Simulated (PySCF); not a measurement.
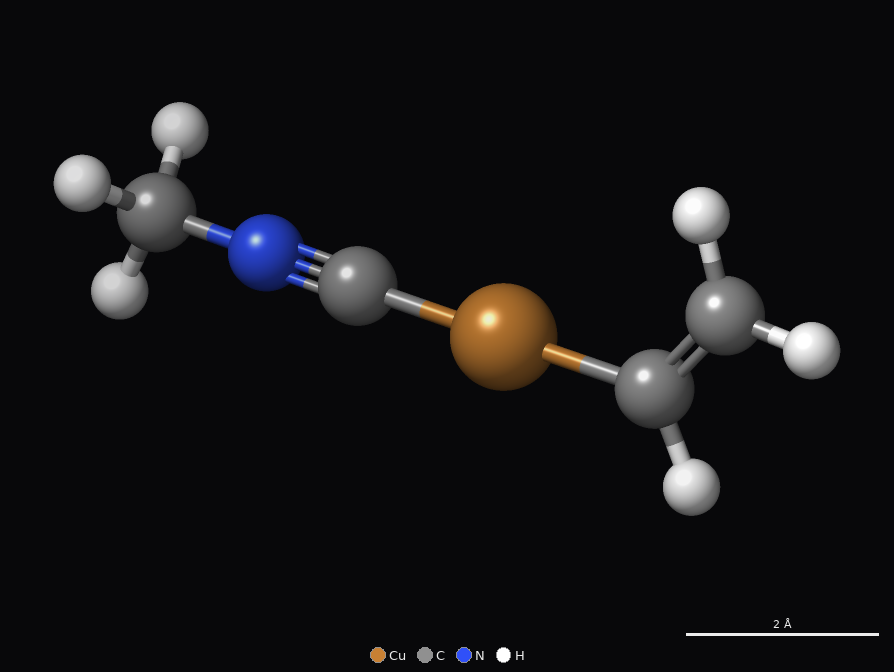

Source: calculation with PySCF.

The picture shows a molecular structure as a ball-and-stick model.

The species is neutral and a spin singlet.

What is the molecular formula?

C₄H₆CuN, 12 atoms: 4 carbon, 6 hydrogen, 1 copper and 1 nitrogen.

How many bonds of each kind are drawn?

6 C–H, 2 C–Cu, 2 C–N, 1 C–C.

The PBE0-D3(BJ)/def2-SVP geometry optimisation behind this (12 atoms in its input) took 2 min (wall time) on one thread of Intel Xeon at 2.7 GHz, with a peak memory of 0.55 GiB. The host was shared with other jobs, which can slow a run.
